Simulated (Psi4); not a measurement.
BH$_{2}$Cl (charge −1): molecular dynamics (part 2 of 2)

BH$_{2}$Cl, charge −1, multiplicity 2, SMILES [BH2-]Cl; TPSS/def2-TZVP, UKS, dispersion D3(BJ) (Psi4 1.11). The geometry comes from this level: GFN2-xTB.

Geometry of the input (Å):
```
B  -0.0727  -0.1943  -0.3373
Cl 1.3902  0.0624  0.8848
H  -0.9640  -0.7526  0.2646
H  -0.3535  0.8845  -0.8121
```

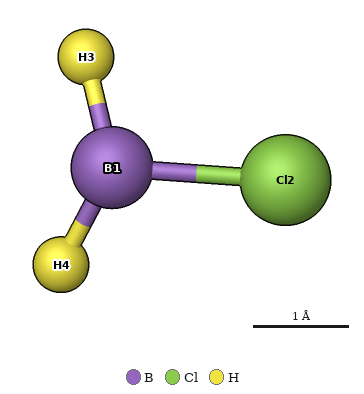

Figure 1. The geometry at step 13 of the log (ball-and-stick view, seen at a tilt; atoms are numbered from 1 in the order of the input).

## The program's output, continued
```
       Center              X                  Y                   Z               Mass
    ------------   -----------------  -----------------  -----------------  -----------------
         B           -0.984026203138    -0.171215633262    -0.796697136045    11.009305360000
         CL           0.396313373105     0.059075323534     0.308133204260    34.968852682000
         H           -1.795788401499    -0.909636563253    -0.372005879444     1.007825032230
         H           -1.205902279609     0.730209489080    -1.616417221738     1.007825032230

  Nuclear repulsion =   36.940598522005963

  ==> Basis Set <==

  Basis Set: DEF2-TZVP
    Blend: DEF2-TZVP
    Number of shells: 32
    Number of basis functions: 80
    Number of Cartesian functions: 90
    Spherical Harmonics?: true
    Max angular momentum: 3

  ==> DFJKGrad: Density-Fitted SCF Gradients <==

    Gradient:                    1
    J tasked:                  Yes
    K tasked:                   No
    wK tasked:                  No
    Integrals threads:           1
    Memory [MiB]:             1144
    Schwarz Cutoff:          1E-12
    Fitting Condition:       1E-10

   => Auxiliary Basis Set <=

  Basis Set: (DEF2-TZVP AUX)
    Blend: DEF2-UNIVERSAL-JKFIT
    Number of shells: 75
    Number of basis functions: 239
    Number of Cartesian functions: 284
    Spherical Harmonics?: true
    Max angular momentum: 4

  ==> DFT Potential <==

   => LibXC <=

    Version 7.1.2

   => Composite Functional: TPSS-D3BJ2B <=

    TPSS Meta-GGA XC Functional

    Deriv               =              1
    GGA                 =           TRUE
    Meta                =           TRUE

    Exchange Hybrid     =          FALSE
    MP2 Hybrid          =          FALSE

   => Exchange Functionals <=

    1.0000   XC_MGGA_X_TPSS

   => Correlation Functionals <=

    1.0000   XC_MGGA_C_TPSS

   => LibXC Density Thresholds  <==

    XC_MGGA_C_TPSS:  1.00E-15
    XC_MGGA_X_TPSS:  1.00E-15

   => Molecular Quadrature <=

    Radial Scheme          =       TREUTLER
    Pruning Scheme         =           NONE
    Nuclear Scheme         =       TREUTLER

    Blocking Scheme        =         OCTREE
    BS radius alpha        =              1
    Pruning alpha          =              1
    Radial Points          =             75
    Spherical Points       =            302
    Total Points           =          87264
    Total Blocks           =            715
    Max Points             =            256
    Max Functions          =             80
    Weights Tolerance      =       1.00E-15

  -Total Gradient:
     Atom            X                  Y                   Z
    ------   -----------------  -----------------  -----------------
       1        0.015476060472    -0.007412595302     0.031810837205
       2       -0.027739926802    -0.006910141988    -0.020533244231
       3        0.013159564934     0.007055141210    -0.002588268913
       4       -0.000890665136     0.007290052278    -0.008673516492

	total time  =          1 seconds =       0.02 minutes
```

## Standard output
```
step   0  Epot  -13233.401053  Ekin  0.267555  Etot  -13233.133498 eV  T   517.5 K
step   1  Epot  -13233.398906  Ekin  0.265463  Etot  -13233.133442 eV  T   513.4 K
step   2  Epot  -13233.386043  Ekin  0.252805  Etot  -13233.133238 eV  T   488.9 K
step   3  Epot  -13233.365694  Ekin  0.232771  Etot  -13233.132923 eV  T   450.2 K
step   4  Epot  -13233.342779  Ekin  0.210207  Etot  -13233.132572 eV  T   406.6 K
step   5  Epot  -13233.322727  Ekin  0.190444  Etot  -13233.132284 eV  T   368.3 K
step   6  Epot  -13233.309974  Ekin  0.177829  Etot  -13233.132145 eV  T   343.9 K
step   7  Epot  -13233.306672  Ekin  0.174481  Etot  -13233.132190 eV  T   337.5 K
step   8  Epot  -13233.312168  Ekin  0.179780  Etot  -13233.132389 eV  T   347.7 K
step   9  Epot  -13233.323473  Ekin  0.190810  Etot  -13233.132663 eV  T   369.0 K
step  10  Epot  -13233.336410  Ekin  0.203481  Etot  -13233.132928 eV  T   393.6 K
step  11  Epot  -13233.346888  Ekin  0.213761  Etot  -13233.133127 eV  T   413.4 K
step  12  Epot  -13233.351800  Ekin  0.218564  Etot  -13233.133236 eV  T   422.7 K
step  13  Epot  -13233.349390  Ekin  0.216131  Etot  -13233.133259 eV  T   418.0 K
step  14  Epot  -13233.339231  Ekin  0.206022  Etot  -13233.133209 eV  T   398.5 K
step  15  Epot  -13233.322059  Ekin  0.188963  Etot  -13233.133097 eV  T   365.5 K
step  16  Epot  -13233.299632  Ekin  0.166704  Etot  -13233.132928 eV  T   322.4 K
step  17  Epot  -13233.274633  Ekin  0.141923  Etot  -13233.132710 eV  T   274.5 K
step  18  Epot  -13233.250525  Ekin  0.118057  Etot  -13233.132468 eV  T   228.3 K
step  19  Epot  -13233.231154  Ekin  0.098908  Etot  -13233.132246 eV  T   191.3 K
step  20  Epot  -13233.220030  Ekin  0.087925  Etot  -13233.132105 eV  T   170.1 K
step  21  Epot  -13233.219385  Ekin  0.087284  Etot  -13233.132101 eV  T   168.8 K
step  22  Epot  -13233.229341  Ekin  0.097085  Etot  -13233.132256 eV  T   187.8 K
step  23  Epot  -13233.247566  Ekin  0.115020  Etot  -13233.132546 eV  T   222.5 K
step  24  Epot  -13233.269659  Ekin  0.136753  Etot  -13233.132906 eV  T   264.5 K
step  25  Epot  -13233.290152  Ekin  0.156899  Etot  -13233.133252 eV  T   303.5 K
```

## Trajectory as extended XYZ (Å, eV, eV/Å), 23 of the 26 frames kept, from step=0 to step=25
```
4
Properties=species:S:1:pos:R:3:forces:R:3 step=0 energy=-13233.40116
B    -0.0727   -0.1943   -0.3373   -0.1774   0.3183   0.3889
Cl    1.3902    0.0624    0.8848    0.2125  -0.0681   0.0137
H    -0.9640   -0.7526    0.2646   -0.0615  -0.2397  -0.1275
H    -0.3535    0.8845   -0.8121    0.0257  -0.0106  -0.2756
4
Properties=species:S:1:pos:R:3:forces:R:3 step=1 energy=-13233.39901
B    -0.0687   -0.1912   -0.3344   -0.3174  -0.1901   0.6391
Cl    1.3885    0.0623    0.8836    0.2791  -0.0453   0.0567
H    -0.9631   -0.7667    0.2768    0.1218  -0.0682  -0.2937
H    -0.3418    0.8676   -0.8145   -0.0841   0.3035  -0.4025
4
Properties=species:S:1:pos:R:3:forces:R:3 step=2 energy=-13233.38615
B    -0.0647   -0.1880   -0.3315   -0.4309  -0.6914   0.8802
Cl    1.3869    0.0621    0.8824    0.3449  -0.0220   0.1005
H    -0.9620   -0.7809    0.2882    0.2796   0.0936  -0.4436
H    -0.3303    0.8515   -0.8178   -0.1940   0.6200  -0.5375
4
Properties=species:S:1:pos:R:3:forces:R:3 step=3 energy=-13233.36580
B    -0.0607   -0.1851   -0.3283   -0.5212  -1.1521   1.0954
Cl    1.3853    0.0620    0.8812    0.4098   0.0016   0.1450
H    -0.9602   -0.7950    0.2986    0.4072   0.2402  -0.5726
H    -0.3193    0.8368   -0.8224   -0.2960   0.9105  -0.6682
4
Properties=species:S:1:pos:R:3:forces:R:3 step=5 energy=-13233.32284
B    -0.0533   -0.1800   -0.3211   -0.6626  -1.8117   1.3745
Cl    1.3822    0.0618    0.8789    0.5375   0.0497   0.2369
H    -0.9534   -0.8210    0.3150    0.5674   0.4752  -0.7603
H    -0.2996    0.8146   -0.8366   -0.4426   1.2872  -0.8515
4
Properties=species:S:1:pos:R:3:forces:R:3 step=6 energy=-13233.31008
B    -0.0498   -0.1780   -0.3171   -0.7291  -1.9563   1.4048
Cl    1.3807    0.0617    0.8778    0.6011   0.0741   0.2847
H    -0.9481   -0.8325    0.3205    0.6018   0.5600  -0.8184
H    -0.2913    0.8079   -0.8467   -0.4739   1.3226  -0.8715
4
Properties=species:S:1:pos:R:3:forces:R:3 step=7 energy=-13233.30678
B    -0.0464   -0.1765   -0.3128   -0.7981  -1.9635   1.3488
Cl    1.3792    0.0616    0.8767    0.6648   0.0986   0.3339
H    -0.9413   -0.8426    0.3241    0.6074   0.6216  -0.8530
H    -0.2841    0.8044   -0.8589   -0.4744   1.2437  -0.8301
4
Properties=species:S:1:pos:R:3:forces:R:3 step=8 energy=-13233.31228
B    -0.0432   -0.1754   -0.3082   -0.8673  -1.8442   1.2074
Cl    1.3778    0.0616    0.8756    0.7289   0.1233   0.3843
H    -0.9330   -0.8512    0.3257    0.5854   0.6590  -0.8648
H    -0.2780    0.8039   -0.8731   -0.4473   1.0623  -0.7274
4
Properties=species:S:1:pos:R:3:forces:R:3 step=9 energy=-13233.32358
B    -0.0403   -0.1747   -0.3033   -0.9306  -1.6226   0.9899
Cl    1.3764    0.0615    0.8745    0.7933   0.1481   0.4359
H    -0.9234   -0.8582    0.3252    0.5359   0.6711  -0.8537
H    -0.2731    0.8059   -0.8890   -0.3991   0.8038  -0.5726
4
Properties=species:S:1:pos:R:3:forces:R:3 step=10 energy=-13233.33652
B    -0.0375   -0.1743   -0.2982   -0.9796  -1.3294   0.7119
Cl    1.3751    0.0614    0.8735    0.8579   0.1729   0.4882
H    -0.9125   -0.8637    0.3226    0.4588   0.6564  -0.8198
H    -0.2690    0.8099   -0.9063   -0.3376   0.5005  -0.3808
4
Properties=species:S:1:pos:R:3:forces:R:3 step=11 energy=-13233.34700
B    -0.0349   -0.1743   -0.2929   -1.0055  -0.9947   0.3914
Cl    1.3739    0.0614    0.8725    0.9221   0.1974   0.5408
H    -0.9004   -0.8675    0.3181    0.3535   0.6132  -0.7628
H    -0.2658    0.8150   -0.9245   -0.2705   0.1842  -0.1698
4
Properties=species:S:1:pos:R:3:forces:R:3 step=13 energy=-13233.34950
B    -0.0305   -0.1748   -0.2822   -0.9620  -0.2902  -0.3111
Cl    1.3716    0.0613    0.8706    1.0473   0.2448   0.6449
H    -0.8742   -0.8710    0.3038    0.0565   0.4361  -0.5807
H    -0.2611    0.8259   -0.9616   -0.1423  -0.3908   0.2467
4
Properties=species:S:1:pos:R:3:forces:R:3 step=14 energy=-13233.33934
B    -0.0285   -0.1752   -0.2769   -0.8870   0.0521  -0.6667
Cl    1.3706    0.0613    0.8697    1.1068   0.2669   0.6953
H    -0.8606   -0.8710    0.2944   -0.1327   0.3018  -0.4583
H    -0.2593    0.8303   -0.9795   -0.0875  -0.6212   0.4295
4
Properties=species:S:1:pos:R:3:forces:R:3 step=15 energy=-13233.32217
B    -0.0268   -0.1756   -0.2718   -0.7797   0.3772  -1.0111
Cl    1.3696    0.0613    0.8689    1.1631   0.2875   0.7440
H    -0.8474   -0.8704    0.2839   -0.3433   0.1405  -0.3198
H    -0.2578    0.8332   -0.9963   -0.0406  -0.8058   0.5868
4
Properties=species:S:1:pos:R:3:forces:R:3 step=16 energy=-13233.29974
B    -0.0253   -0.1759   -0.2668   -0.6482   0.6786  -1.3342
Cl    1.3687    0.0614    0.8681    1.2154   0.3062   0.7903
H    -0.8350   -0.8694    0.2727   -0.5661  -0.0412  -0.1719
H    -0.2563    0.8342   -1.0118   -0.0015  -0.9444   0.7157
4
Properties=species:S:1:pos:R:3:forces:R:3 step=17 energy=-13233.27474
B    -0.0239   -0.1760   -0.2622   -0.5062   0.9473  -1.6253
Cl    1.3679    0.0614    0.8674    1.2631   0.3226   0.8341
H    -0.8240   -0.8685    0.2611   -0.7876  -0.2319  -0.0241
H    -0.2549    0.8329   -1.0256    0.0303  -1.0390   0.8152
4
Properties=species:S:1:pos:R:3:forces:R:3 step=18 energy=-13233.25063
B    -0.0226   -0.1760   -0.2580   -0.3718   1.1706  -1.8720
Cl    1.3672    0.0615    0.8667    1.3055   0.3365   0.8750
H    -0.8148   -0.8681    0.2494   -0.9896  -0.4161   0.1120
H    -0.2533    0.8291   -1.0374    0.0555  -1.0922   0.8850
4
Properties=species:S:1:pos:R:3:forces:R:3 step=19 energy=-13233.23126
B    -0.0214   -0.1756   -0.2541   -0.2655   1.3323  -2.0617
Cl    1.3666    0.0616    0.8661    1.3422   0.3476   0.9128
H    -0.8080   -0.8688    0.2380   -1.1517  -0.5751   0.2238
H    -0.2517    0.8227   -1.0471    0.0746  -1.1062   0.9250
4
Properties=species:S:1:pos:R:3:forces:R:3 step=20 energy=-13233.22014
B    -0.0203   -0.1750   -0.2507   -0.2071   1.4152  -2.1825
Cl    1.3660    0.0617    0.8656    1.3729   0.3558   0.9472
H    -0.8040   -0.8708    0.2271   -1.2539  -0.6900   0.3007
H    -0.2498    0.8136   -1.0545    0.0878  -1.0824   0.9344
4
Properties=species:S:1:pos:R:3:forces:R:3 step=22 energy=-13233.22945
B    -0.0181   -0.1728   -0.2454   -0.2820   1.2910  -2.1893
Cl    1.3653    0.0621    0.8647    1.4151   0.3636   1.0047
H    -0.8049   -0.8799    0.2076   -1.2287  -0.7354   0.3293
H    -0.2455    0.7879   -1.0628    0.0952  -0.9206   0.8549
4
Properties=species:S:1:pos:R:3:forces:R:3 step=23 energy=-13233.24767
B    -0.0172   -0.1713   -0.2434   -0.4145   1.0756  -2.0738
Cl    1.3650    0.0622    0.8644    1.4261   0.3633   1.0269
H    -0.8099   -0.8871    0.1990   -1.0999  -0.6600   0.2861
H    -0.2430    0.7716   -1.0638    0.0879  -0.7803   0.7603
4
Properties=species:S:1:pos:R:3:forces:R:3 step=24 energy=-13233.26977
B    -0.0163   -0.1695   -0.2420   -0.5929   0.7670  -1.8863
Cl    1.3649    0.0625    0.8641    1.4300   0.3605   1.0442
H    -0.8175   -0.8959    0.1911   -0.9092  -0.5304   0.2166
H    -0.2403    0.7534   -1.0630    0.0717  -0.5984   0.6248
4
Properties=species:S:1:pos:R:3:forces:R:3 step=25 energy=-13233.29026
B    -0.0155   -0.1676   -0.2409   -0.7958   0.3812  -1.6358
Cl    1.3648    0.0627    0.8639    1.4264   0.3553   1.0559
H    -0.8273   -0.9060    0.1838   -0.6767  -0.3628   0.1331
H    -0.2374    0.7338   -1.0606    0.0458  -0.3749   0.4460
```

## Key numbers

- outcome: finished
- trajectory: 26 frames kept
- potential energy (last step): −486.314447 hartree
- dispersion energy (last step): −0.002101 hartree
- basis functions (last step): 80
- ⟨S²⟩ (last step): 0.754
- hardware: 1 thread of Intel Xeon (Granite Rapids), 128 GiB of memory available, shared host
- wall time: 3.6 min
- peak memory: 1.1 GiB

## Notes

Also noted for this run: unbound anion.
